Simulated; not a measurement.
# Mo4Rh3: a trial structure relaxed, part 2 of 3

Where does this trial cell of Mo4Rh3 go when cell and atoms are let free?

DFT PBE, scalar-relativistic, plane waves, PAW. Earlier steps stand in the parts before.

## (3) A loose first relaxation

Input file input.yaml:

```yaml
crystal:
  lattice:
    - [4.93056333, 0.0, 0.0]
    - [0.0, 4.93056333, 0.0]
    - [0.0, 0.0, 4.93056333]
  atoms:
    - { symbol: Mo, position: [0.5, 0.0, 0.0] }
    - { symbol: Mo, position: [0.0, 0.5, 0.0] }
    - { symbol: Mo, position: [0.0, 0.0, 0.5] }
    - { symbol: Mo, position: [0.5, 0.5, 0.5] }
    - { symbol: Rh, position: [0.0, 0.5, 0.5] }
    - { symbol: Rh, position: [0.5, 0.0, 0.5] }
    - { symbol: Rh, position: [0.5, 0.5, 0.0] }
basis:
  ecutwfc: 420
kpoints:
  mp_grid: { grid: [4, 4, 4] }
hamiltonian:
  xc: pbe
scf:
  occupations: { method: gaussian, width: 0.1 }
  lower_state_search: "off"
output:
  forces: true
  stress: true
  eigenvalues: true
relax:
  adjacent_minimum: "off"
  f_tol: 0.04
  max_steps: 70
  cell: { stress_tol: 0.4 }
```

The run is started by

```bash
dft run input.yaml --threads 1 --pin off --max-ram 2560MiB --backend cpu --events-out ev --progress --plain --runs-dir out
```

Log:

```text
Warning: RAYON_NUM_THREADS=1 ignored (pool sized by the plan → 1); use --threads N
Engine: dft, x86_64-unknown-linux-gnu
Pseudopotentials: kind: paw
Pseudopotential: Mo, paw, valence charge 14, recommended cutoff 420 eV (normal), Mo.paw
Pseudopotential: Rh, paw, valence charge 17, recommended cutoff 420 eV (normal), Rh.paw
Functional definition: PBE
  parameter kappa = 0.804
  parameter beta = 0.06672455060314922
  exchange = pbe_x(kappa = kappa, mu = beta*pi^2/3)
  correlation = pbe_c(beta = beta)
Crystal: 7 atoms, lattice volume = 119.864 Å³
Basis set: ecut = 420 eV, 2325 PW (Γ), exchange–correlation on 72×72×72 points (8 copies of the dense FFT grid, shifted against one another)
Bands: 65, of which v1, the nominal top of the filled ones, is band 54 counted from 1 (53 counted from 0)
Symmetry: 48 space group operations
Space group: Pm-3m (ITA 221), of the structure as read, at distance tolerance 4.9e-5 Å
k-points: 10 of 64
Non-local potential: Mo, projectors of the file, l = 0: 3, l = 1: 2, l = 2: 2, l = 3: 1
Non-local potential: Rh, projectors of the file, l = 0: 3, l = 1: 2, l = 2: 2, l = 3: 1
PAW form: soft (Blöchl's): semilocal exchange-correlation on the pseudo side does not see the compensation charge
PAW one-centre angular grid: Mo, 590 points (default); XC on 64 Gauss nodes
PAW one-centre angular grid: Rh, 590 points (default); XC on 64 Gauss nodes
Initial density: superposition of atomic densities (neutral atoms: chi_scale 0, normalization atom), corrected by the library's trained network
Initial wavefunctions: pseudopotential atomic-orbital guess
Functional: x = pbe(κ = 0.804, μ = 0.2195149727645171), c = pbe(β = 0.06672455060314922)
SCF iter   1: F=—  HF=-39024.682739 eV  |F-HF|=—  |Δ(HF+E_count)|=         —  Δρ=1.17e-2  dr2=7.64e-2  ethr=1.77e-3  ⟨swp⟩=5.0  Hψ=2142  notcnv=0
preconditioner: auto → Kerker (q_TF=auto, 2.677 Å⁻¹)  [metal: Δε(μ)=0.034 eV  Ē_g=4.503 eV  σ=0.100 eV  W_gap=0.19  n_scr=32 (ndim 8)  ℏωp=24.2 eV  f_vac=0.000  D(μ)=14.22/eV (n_scr^D=202)]
SCF iter   2: F=—  HF=-39024.674384 eV  |F-HF|=—  |Δ(HF+E_count)|=   8.35e-3  Δρ=6.35e-3  dr2=2.54e-2  ethr=7.14e-5  ⟨swp⟩=1.5  Hψ=777  notcnv=0
SCF iter   3: F=—  HF=-39024.669833 eV  |F-HF|=—  |Δ(HF+E_count)|=   4.55e-3  Δρ=9.58e-4  dr2=1.79e-3  ethr=2.37e-5  ⟨swp⟩=2.0  Hψ=821  notcnv=0
SCF iter   4: F=—  HF=-39024.669468 eV  |F-HF|=—  |Δ(HF+E_count)|=   3.65e-4  Δρ=3.18e-4  dr2=2.22e-4  ethr=1.68e-6  ⟨swp⟩=2.0  Hψ=749  notcnv=0
SCF iter   5: F=—  HF=-39024.669430 eV  |F-HF|=—  |Δ(HF+E_count)|=   3.78e-5  Δρ=1.03e-4  dr2=1.64e-5  ethr=2.08e-7  ⟨swp⟩=2.0  Hψ=759  notcnv=0
SCF iter   6: F=—  HF=-39024.669467 eV  |F-HF|=—  |Δ(HF+E_count)|=   3.63e-5  Δρ=3.35e-5  dr2=9.78e-7  ethr=1.53e-8  ⟨swp⟩=2.0  Hψ=772  notcnv=0
SCF iter   7: F=-39024.669467 eV  HF=-39024.669467 eV  |F-HF|=8.67e-9  |Δ(HF+E_count)|=   4.02e-7  Δρ=6.95e-6  dr2=3.27e-8  ethr=9.35e-11  ⟨swp⟩=6.7  Hψ=2558  notcnv=0
SCF 1 converged in 7 iterations: F = -39024.669467 eV  dr2 = 3.27e-8
relax step   1: F+E_penalty+E_count = -39024.66946693 eV  Δ(F+E_penalty+E_count) = +0.000e0 eV  max|allowed force component| = 9.376e-29 eV/Å  Δτ_max = 0.0000 Å  P = +12.971 GPa  Ω = 119.864 Å³  (7 SCF iters, dr2 threshold 1.00e-7 eV, accepted)
Crystal: 7 atoms, lattice volume = 132.968 Å³
Basis set: ecut = 420 eV, 2553 PW (Γ), exchange–correlation on 72×72×72 points (8 copies of the dense FFT grid, shifted against one another)
Initial density: handed on by an earlier stage of this run
Initial wavefunctions: those handed on with the density
iter 1 solved again at ethr=1.92e-4 eV; its pass at ethr=3.10e-3 eV (dr2=2.05e-1 eV) is discarded
SCF iter   1: F=—  HF=-39024.845767 eV  |F-HF|=—  |Δ(HF+E_count)|=         —  Δρ=1.09e-2  dr2=2.10e-1  ethr=1.92e-4  ⟨swp⟩=1.1  Hψ=2621  notcnv=0
preconditioner: auto → Kerker (q_TF=auto, 2.631 Å⁻¹)  [metal: Δε(μ)=0.020 eV  Ē_g=3.948 eV  σ=0.100 eV  W_gap=0.11  n_scr=32 (ndim 8)  ℏωp=23.0 eV  f_vac=0.000  D(μ)=16.16/eV (n_scr^D=250)]
SCF iter   2: F=—  HF=-39024.829934 eV  |F-HF|=—  |Δ(HF+E_count)|=   1.58e-2  Δρ=4.91e-3  dr2=3.98e-2  ethr=1.92e-4  ⟨swp⟩=1.1  Hψ=651  notcnv=0
SCF iter   3: F=—  HF=-39024.828175 eV  |F-HF|=—  |Δ(HF+E_count)|=   1.76e-3  Δρ=1.05e-3  dr2=9.94e-4  ethr=3.72e-5  ⟨swp⟩=1.9  Hψ=699  notcnv=0
SCF iter   4: F=—  HF=-39024.828336 eV  |F-HF|=—  |Δ(HF+E_count)|=   1.61e-4  Δρ=1.74e-4  dr2=4.15e-5  ethr=9.29e-7  ⟨swp⟩=2.2  Hψ=1093  notcnv=0
SCF iter   5: F=—  HF=-39024.828423 eV  |F-HF|=—  |Δ(HF+E_count)|=   8.72e-5  Δρ=3.93e-5  dr2=1.75e-6  ethr=3.88e-8  ⟨swp⟩=2.3  Hψ=914  notcnv=0
SCF iter   6: F=-39024.828424 eV  HF=-39024.828424 eV  |F-HF|=1.29e-7  |Δ(HF+E_count)|=   4.01e-7  Δρ=1.38e-5  dr2=3.22e-7  ethr=6.54e-10  ⟨swp⟩=5.1  Hψ=2215  notcnv=0
SCF 2 converged in 6 iterations: F = -39024.828424 eV  dr2 = 3.22e-7
relax step   2: F+E_penalty+E_count = -39024.82842366 eV  Δ(F+E_penalty+E_count) = -1.590e-1 eV  max|allowed force component| = 1.875e-28 eV/Å  Δτ_max = 0.0000 Å  P = -7.051 GPa  Ω = 132.968 Å³  energy of the carried Pulay correction = -5.944e-3 eV  (6 SCF iters, dr2 threshold 7.00e-7 eV, accepted)
Crystal: 7 atoms, lattice volume = 128.039 Å³
Basis set: ecut = 420 eV, 2517 PW (Γ), exchange–correlation on 72×72×72 points (8 copies of the dense FFT grid, shifted against one another)
iter 1 solved again at ethr=2.26e-5 eV; its pass at ethr=3.10e-3 eV (dr2=2.41e-2 eV) is discarded
SCF iter   1: F=—  HF=-39024.957020 eV  |F-HF|=—  |Δ(HF+E_count)|=         —  Δρ=3.77e-3  dr2=2.25e-2  ethr=2.26e-5  ⟨swp⟩=1.1  Hψ=2526  notcnv=0
preconditioner: auto → Kerker (q_TF=auto, 2.648 Å⁻¹)  [metal: Δε(μ)=0.028 eV  Ē_g=4.114 eV  σ=0.100 eV  W_gap=0.16  n_scr=32 (ndim 8)  ℏωp=23.4 eV  f_vac=0.000  D(μ)=15.09/eV (n_scr^D=202)]
SCF iter   2: F=—  HF=-39024.955093 eV  |F-HF|=—  |Δ(HF+E_count)|=   1.93e-3  Δρ=1.73e-3  dr2=4.32e-3  ethr=2.10e-5  ⟨swp⟩=1.1  Hψ=651  notcnv=0
SCF iter   3: F=—  HF=-39024.954864 eV  |F-HF|=—  |Δ(HF+E_count)|=   2.29e-4  Δρ=3.90e-4  dr2=1.34e-4  ethr=4.04e-6  ⟨swp⟩=2.1  Hψ=761  notcnv=0
SCF iter   4: F=—  HF=-39024.954966 eV  |F-HF|=—  |Δ(HF+E_count)|=   1.01e-4  Δρ=5.81e-5  dr2=4.12e-6  ethr=1.25e-7  ⟨swp⟩=2.1  Hψ=1074  notcnv=0
iter 5 did not close the SCF: its close was put off for the readings that it lacked (scf_convergence_deferred on its scf_iter line)
SCF iter   5: F=-39024.954966 eV  HF=-39024.954966 eV  |F-HF|=3.74e-8  |Δ(HF+E_count)|=   7.22e-7  Δρ=1.26e-5  dr2=1.71e-7  ethr=3.85e-9  ⟨swp⟩=2.0  Hψ=888  notcnv=0
SCF iter   6: F=-39024.954966 eV  HF=-39024.954966 eV  |F-HF|=1.88e-9  |Δ(HF+E_count)|=   4.73e-8  Δρ=3.90e-6  dr2=1.98e-8  ethr=1.59e-10  ⟨swp⟩=1.5  Hψ=1888  notcnv=0
SCF 3 converged in 6 iterations: F = -39024.954966 eV  dr2 = 1.98e-8
relax step   3: F+E_penalty+E_count = -39024.95496638 eV  Δ(F+E_penalty+E_count) = -1.265e-1 eV  max|allowed force component| = 4.737e-29 eV/Å  Δτ_max = 0.0000 Å  P = -0.814 GPa  Ω = 128.039 Å³  energy of the carried Pulay correction = -3.781e-3 eV  (6 SCF iters, dr2 threshold 7.00e-7 eV, accepted)
Crystal: 7 atoms, lattice volume = 127.423 Å³
iter 1 solved again at ethr=3.05e-7 eV; its pass at ethr=3.10e-3 eV (dr2=3.27e-4 eV) is discarded
SCF iter   1: F=—  HF=-39024.956655 eV  |F-HF|=—  |Δ(HF+E_count)|=         —  Δρ=4.87e-4  dr2=3.83e-4  ethr=3.05e-7  ⟨swp⟩=2.0  Hψ=2527  notcnv=0
preconditioner: auto → Kerker (q_TF=auto, 2.650 Å⁻¹)  [metal: Δε(μ)=0.028 eV  Ē_g=4.144 eV  σ=0.100 eV  W_gap=0.16  n_scr=32 (ndim 8)  ℏωp=23.5 eV  f_vac=0.000  D(μ)=15.21/eV (n_scr^D=202)]
SCF iter   2: F=—  HF=-39024.956696 eV  |F-HF|=—  |Δ(HF+E_count)|=   4.11e-5  Δρ=2.20e-4  dr2=7.06e-5  ethr=3.05e-7  ⟨swp⟩=1.5  Hψ=656  notcnv=0
SCF iter   3: F=—  HF=-39024.956692 eV  |F-HF|=—  |Δ(HF+E_count)|=   3.77e-6  Δρ=4.86e-5  dr2=2.18e-6  ethr=6.60e-8  ⟨swp⟩=1.6  Hψ=696  notcnv=0
iter 4 did not close the SCF: its close was put off for the readings that it lacked (scf_convergence_deferred on its scf_iter line)
SCF iter   4: F=-39024.956693 eV  HF=-39024.956693 eV  |F-HF|=2.18e-8  |Δ(HF+E_count)|=   1.69e-7  Δρ=8.42e-6  dr2=1.00e-7  ethr=2.04e-9  ⟨swp⟩=2.0  Hψ=884  notcnv=0
iter 5 did not close the SCF: its close was put off for the readings that it lacked (scf_convergence_deferred on its scf_iter line)
SCF iter   5: F=-39024.956693 eV  HF=-39024.956693 eV  |F-HF|=7.93e-10  |Δ(HF+E_count)|=   9.66e-9  Δρ=2.18e-6  dr2=5.27e-9  ethr=9.35e-11  ⟨swp⟩=2.0  Hψ=801  notcnv=0
SCF iter   6: F=-39024.956693 eV  HF=-39024.956693 eV  |F-HF|=1.75e-10  |Δ(HF+E_count)|=  5.38e-10  Δρ=6.47e-7  dr2=6.36e-10  ethr=4.93e-12  ⟨swp⟩=1.0  Hψ=1537  notcnv=0
SCF 4 converged in 6 iterations: F = -39024.956693 eV  dr2 = 6.36e-10
relax step   4: F+E_penalty+E_count = -39024.95669255 eV  Δ(F+E_penalty+E_count) = -1.726e-3 eV  max|allowed force component| = 8.339e-29 eV/Å  Δτ_max = 0.0000 Å  P = +0.063 GPa  Ω = 127.423 Å³  energy of the carried Pulay correction = -3.505e-3 eV  (6 SCF iters, dr2 threshold 7.00e-7 eV, accepted)
Initial wavefunctions: pseudopotential atomic-orbital guess (no wavefunctions were taken with the density)
iter 1 solved again at ethr=1.64e-7 eV; its pass at ethr=3.10e-3 eV (dr2=1.76e-4 eV) is discarded
SCF iter   1: F=—  HF=-39024.958659 eV  |F-HF|=—  |Δ(HF+E_count)|=         —  Δρ=5.22e-4  dr2=1.07e-5  ethr=1.64e-7  ⟨swp⟩=3.2  Hψ=3628  notcnv=0
preconditioner: auto → Kerker (q_TF=auto, 2.650 Å⁻¹)  [metal: Δε(μ)=0.028 eV  Ē_g=4.145 eV  σ=0.100 eV  W_gap=0.16  n_scr=32 (ndim 8)  ℏωp=23.5 eV  f_vac=0.000  D(μ)=15.23/eV (n_scr^D=202)]
SCF iter   2: F=—  HF=-39024.959597 eV  |F-HF|=—  |Δ(HF+E_count)|=   9.38e-4  Δρ=2.65e-4  dr2=2.75e-6  ethr=9.98e-9  ⟨swp⟩=2.4  Hψ=974  notcnv=0
SCF iter   3: F=—  HF=-39024.959898 eV  |F-HF|=—  |Δ(HF+E_count)|=   3.01e-4  Δρ=6.55e-6  dr2=4.57e-9  ethr=2.57e-9  ⟨swp⟩=2.1  Hψ=724  notcnv=0
iter 4 did not close the SCF: its close was put off for the readings that it lacked (scf_convergence_deferred on its scf_iter line)
SCF iter   4: F=-39024.959898 eV  HF=-39024.959898 eV  |F-HF|=1.46e-11  |Δ(HF+E_count)|=   1.39e-7  Δρ=8.63e-7  dr2=5.95e-10  ethr=4.27e-12  ⟨swp⟩=2.1  Hψ=1171  notcnv=0
iter 5 did not close the SCF: its close was put off for the readings that it lacked (scf_convergence_deferred on its scf_iter line)
SCF iter   5: F=-39024.959898 eV  HF=-39024.959898 eV  |F-HF|=7.28e-12  |Δ(HF+E_count)|=  3.64e-11  Δρ=1.95e-7  dr2=4.69e-11  ethr=1.00e-12  ⟨swp⟩=1.1  Hψ=651  notcnv=0
SCF iter   6: F=-39024.959898 eV  HF=-39024.959898 eV  |F-HF|=0.00e0  |Δ(HF+E_count)|=  7.28e-12  Δρ=4.63e-8  dr2=2.56e-12  ethr=1.00e-12  ⟨swp⟩=1.3  Hψ=1499  notcnv=0
SCF 5 converged in 6 iterations: F = -39024.959898 eV  dr2 = 2.56e-12
relax step   5: F+E_penalty+E_count = -39024.95989803 eV  Δ(F+E_penalty+E_count) = -3.205e-3 eV  max|allowed force component| = 2.288e-28 eV/Å  Δτ_max = 0.0000 Å  P = +0.052 GPa  Ω = 127.423 Å³  stress off target by 5.19e-2 GPa  SCF on the basis re-selected at this cell (its energy is not comparable with the rows above)  (6 SCF iters)
basis re-selected at this cell: Δ(F+E_penalty+E_count) = -3.205e-3 eV, ΔP = -0.011 GPa vs the last step (what re-selecting the basis moved, of the pressure what is left beyond the Pulay correction that the steps carried, after the strain that the cell walked since its last selection, with what the two solves' SCF thresholds leave and, on support functions, any second-order correction that the steps lacked; it is no measure of the basis error at this ecutwfc). This SCF's stress stands 5.19e-2 GPa from its target on what of the cell is left free (relax.cell.stress_tol is 4.00e-1 GPa) and its largest allowed force component is 2.29e-28 eV/Å (relax.f_tol is 4.00e-2 eV/Å): within both
SCF converged after 6 iterations
Free energy (F): -39024.959898 eV
Harris-Foulkes:  -39024.959898 eV  (|F-HF|=0.00e0)
Internal energy: -39024.883736 eV  (E = F + TS)
E sigma→0 (E₀):  -39024.921817 eV
Entropy (-TS):   -0.076162 eV (-10.880 meV/atom)
Fermi energy:    17.241622 eV
--- Per-component energies (eV) ---
  E_band       = -989.497814
  E_kinetic    = 3475.042659
  E_local      = -10723.538639  (includes V_loc(G=0)·N_el)
  E_nonlocal   = 1642.934517
  E_hartree    = 3874.627782
  E_xc         = -1391.825204
  E_vxc        = -1741.173821  (∫ρ·V_xc dr)
  E_paw        = -23567.802895  (= ΣΔE_a)
  E_vpaw       = -1392.020943  (= ΣTr[D̂ρ^β])
  E_aug_tail   = 0.002822  (compensation charges beyond the density's cutoff)
  E_ewald      = -12334.324779
  E_smearing   = -0.076162  (= −TS)
  E_closure    = -0.000000  (closes the sum)
  Σ components = -39024.959898   (vs F -39024.959898, Δ=0.00e0)
--- Forces (eV/Å), atoms counted from 1 ---
  atom   1  Mo    -0.00000000     0.00000000     0.00000000
  atom   2  Mo     0.00000000    -0.00000000     0.00000000
  atom   3  Mo    -0.00000000     0.00000000    -0.00000000
  atom   4  Mo     0.00000000    -0.00000000     0.00000000
  atom   5  Rh    -0.00000000    -0.00000000    -0.00000000
  atom   6  Rh    -0.00000000     0.00000000    -0.00000000
  atom   7  Rh     0.00000000    -0.00000000     0.00000000
  max |Σ_I F_I| component: 2.83e-28 eV/Å
--- Stress (GPa, compression-positive) ---
        0.051897       0.000000       0.000000
        0.000000       0.051897       0.000000
        0.000000       0.000000       0.051897
  P = ⅓ Tr σ = 0.0519 GPa (0.519 kbar)
--- Band table (eV; the first three rows and the last of 10) ---
  k-point 0: bands = ["-61.9660", "-61.9630", "-61.9630", "-44.3855", "-44.2608", "-44.2522", "-44.2522", "-29.9516", "-29.9516", "-29.9516", "-29.9452", "-29.9452", "-29.9452", "-29.8471", "-29.8471", "-29.8471", "-18.4513", "-18.4513", "-18.4513", "-18.3357", "-18.3357", "-18.3357", "-18.3246", "-18.3246", "-18.3246", "-18.2164", "-18.2164", "-18.2164", "10.3025", "11.1623", "11.1623", "11.1623", "11.7373", "11.7373", "12.2931", "12.4442", "12.4442", "12.8055", "12.8941", "12.8941", "12.8941", "13.2565", "13.2565", "14.5667", "15.1327", "15.1327", "15.1327", "17.2140", "17.2140", "17.2140", "17.8435", "17.8435", "17.8435", "18.1988", "18.1988", "18.1988", "18.2193", "18.2193", "18.2193", "18.8552", "18.8552", "19.1662", "19.1662", "19.1662", "21.2900"]
  k-point 1: bands = ["-61.9656", "-61.9633", "-61.9629", "-44.3864", "-44.2605", "-44.2536", "-44.2532", "-29.9503", "-29.9503", "-29.9457", "-29.9457", "-29.9401", "-29.9351", "-29.8478", "-29.8478", "-29.8383", "-18.4749", "-18.4496", "-18.4496", "-18.3619", "-18.3520", "-18.3353", "-18.3353", "-18.3257", "-18.3257", "-18.2226", "-18.2192", "-18.2192", "10.7246", "11.2640", "11.5691", "11.5691", "11.8134", "12.2122", "12.3071", "12.3928", "12.7453", "12.7684", "12.8611", "13.1360", "13.1360", "13.5467", "13.8676", "14.4055", "14.4055", "14.7288", "15.1416", "16.3030", "16.6404", "16.6404", "17.4894", "17.4894", "17.8651", "18.0975", "18.0975", "18.1649", "18.1814", "18.2080", "18.4814", "18.6892", "18.6892", "19.1571", "19.3619", "19.4010", "19.4010"]
  k-point 2: bands = ["-61.9649", "-61.9639", "-61.9629", "-44.3874", "-44.2601", "-44.2551", "-44.2542", "-29.9483", "-29.9483", "-29.9469", "-29.9469", "-29.9286", "-29.9251", "-29.8484", "-29.8484", "-29.8294", "-18.4985", "-18.4477", "-18.4477", "-18.3898", "-18.3794", "-18.3361", "-18.3361", "-18.3256", "-18.3256", "-18.2271", "-18.2222", "-18.2222", "11.3078", "11.3893", "11.9148", "11.9521", "12.2532", "12.4908", "12.4908", "12.5735", "12.7156", "12.8937", "12.8937", "12.9476", "13.7220", "13.7220", "13.7844", "13.7938", "15.1088", "15.1506", "15.1738", "16.2056", "16.2056", "16.3622", "16.4087", "16.4972", "17.4258", "17.7210", "17.7210", "17.7904", "17.7904", "17.9021", "18.0558", "18.0558", "18.0972", "18.1639", "19.0237", "19.1488", "20.8650"]
  k-point 9: bands = ["-61.9637", "-61.9637", "-61.9637", "-44.3913", "-44.2592", "-44.2592", "-44.2592", "-29.9294", "-29.9294", "-29.9294", "-29.9237", "-29.9237", "-29.9237", "-29.8350", "-29.8262", "-29.8262", "-18.5195", "-18.5195", "-18.5195", "-18.3959", "-18.3959", "-18.3959", "-18.3562", "-18.3562", "-18.3562", "-18.2979", "-18.1948", "-18.1948", "13.0413", "13.0413", "13.0413", "13.0666", "13.2144", "13.5288", "13.5288", "13.5288", "13.8871", "13.8871", "13.8871", "14.3200", "14.3200", "14.3200", "14.4045", "14.4045", "14.8164", "14.8164", "14.8164", "15.4271", "15.4271", "15.6613", "15.6613", "15.6613", "15.9480", "15.9480", "15.9480", "17.2128", "17.2128", "17.2128", "17.4230", "17.4230", "17.6569", "17.6569", "17.6569", "17.7066", "17.7066"]
--- Relaxed structure (4 steps of the walk, 4 accepted, 1 SCFs on fresh bases) ---
  F+E_penalty+E_count = -39024.95989803 eV   max|allowed force component| = 2.288e-28 eV/Å   (the final SCF, on the basis selected at the relaxed cell)
  cell:  # Å, volume = 127.4227 Å³
    - [5.032096257270326, 6.842277657836021e-49, 2.5679065925163143e-34]
    - [6.842277657836021e-49, 5.032096257270326, 0.0]
    - [0.0, 3.851859888774472e-34, 5.032096257270326]
  atoms:
    - { symbol: Mo, position: [0.49999999999999994, -1.1112392080761684e-46, 1.81854910874673e-47] }
    - { symbol: Mo, position: [-3.524034519997972e-46, 0.49999999999999994, -3.5102894108590657e-47] }
    - { symbol: Mo, position: [-4.5824079236937345e-46, -1.943848318355852e-46, 0.49999999999999994] }
    - { symbol: Mo, position: [0.49999999999999994, 0.49999999999999994, 0.49999999999999994] }
    - { symbol: Rh, position: [-7.098820212201135e-46, 0.49999999999999994, 0.49999999999999994] }
    - { symbol: Rh, position: [0.49999999999999994, -2.876429381001221e-46, 0.49999999999999994] }
    - { symbol: Rh, position: [0.49999999999999994, 0.49999999999999994, -1.4384819669716197e-47] }
```

Run time: 19 s. Hardware: 1 thread of Intel Xeon at 2.60GHz (Ice Lake), shared host; peak memory 0.48 GiB.

Relaxation path:

```csv
step,E - E(step 1) (eV/cell),largest force component (eV/Å),pressure (GPa),volume (Å³)
1,0.0000,0.0000,12.97,119.86
2,-0.1590,0.0000,-7.05,132.97
3,-0.2855,0.0000,-0.81,128.04
4,-0.2872,0.0000,0.06,127.42
5,-0.2904,0.0000,0.05,127.42
```

Step 1 is the start. Step 5 repeats the geometry before it on a plane-wave basis chosen anew for that cell, so its energy need not be comparable with the rows above.

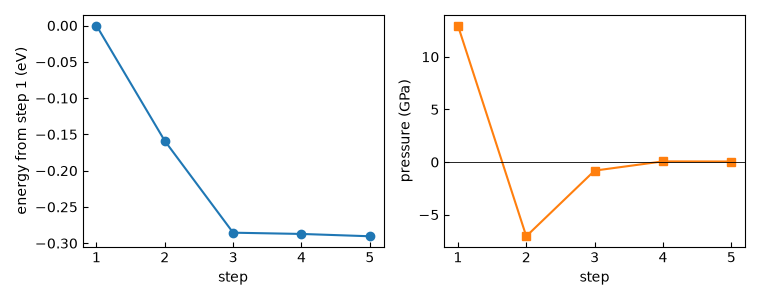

Energy and pressure along the relaxation.

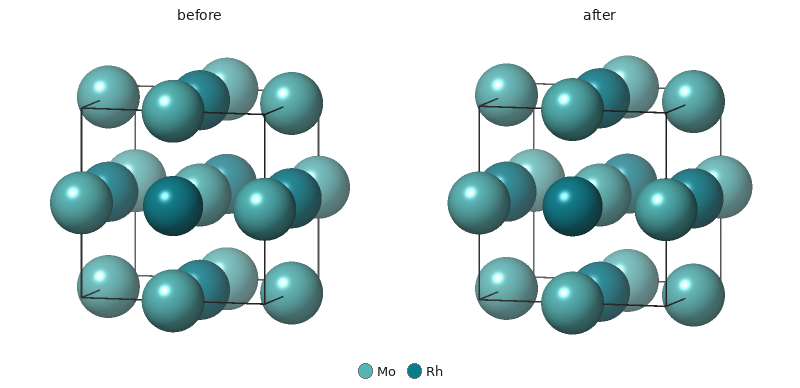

The structure before (left) and after (right) the relaxation, drawn at the same scale.

|  | before | after | change |
| --- | --- | --- | --- |
| a (Å) | 4.931 | 5.032 | +2.1 % |
| b (Å) | 4.931 | 5.032 | +2.1 % |
| c (Å) | 4.931 | 5.032 | +2.1 % |
| volume (Å³/atom) | 17.12 | 18.20 | +6.3 % |
| shortest distance (Å) | 2.465 | 2.516 | +2.1 % |
| space group (0.01 Å) | Pm-3m | Pm-3m | same |

The run keeps the 48 symmetry operations of the start, so it could not have lowered the symmetry.

(Part 2 of 3 ends here.)
